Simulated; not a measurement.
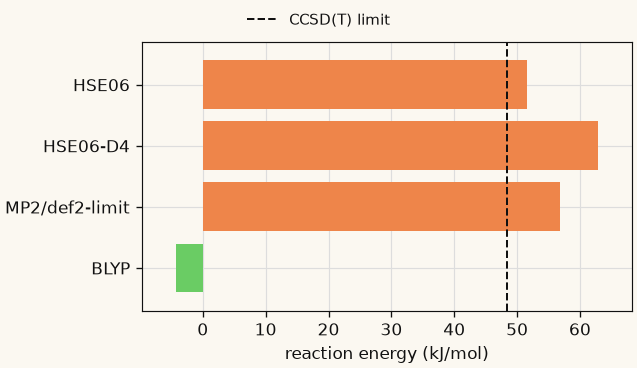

Electronic reaction energy of GeSiH₃Cl₃ ([SiH3][Ge]([Cl])([Cl])[Cl]) → GeCl₂ ([Cl][Ge][Cl]) [singlet] + SiH₃Cl ([SiH3]Cl) (SMILES in brackets) at several levels (functionals in def2-TZVPP unless a basis is named), isolated molecules at PBE0-D4 triple-zeta geometries, minima by their frequencies, no zero-point or thermal terms. The line is frozen-core CCSD(T) at the basis limit (MP2 extrapolated from triple and quadruple zeta, plus CCSD(T) less MP2 in a smaller set). No dispersion term is added to HSE06 and BLYP. The limit lies 15.2 kJ/mol from CCSD(T)/def2-TZVPP, so the line itself is uncertain by a part of that.

### What range do the values span, the line included?

From −4.3 kJ/mol (BLYP) to 62.9 kJ/mol (HSE06-D4).

### What do zero-point energy and temperature add?

Zero-point change −2.6 kJ/mol; at 298.15 K and 1 bar the CCSD(T) limit plus thermal terms gives an enthalpy of reaction of 44.8 and a free energy of −0.5 kJ/mol (harmonic PBE0-D4 modes, ideal gas).

Known limits of this run: no scalar relativity up to krypton; outer-core shells are correlated without core-valence functions, which makes the correlated values less sure.
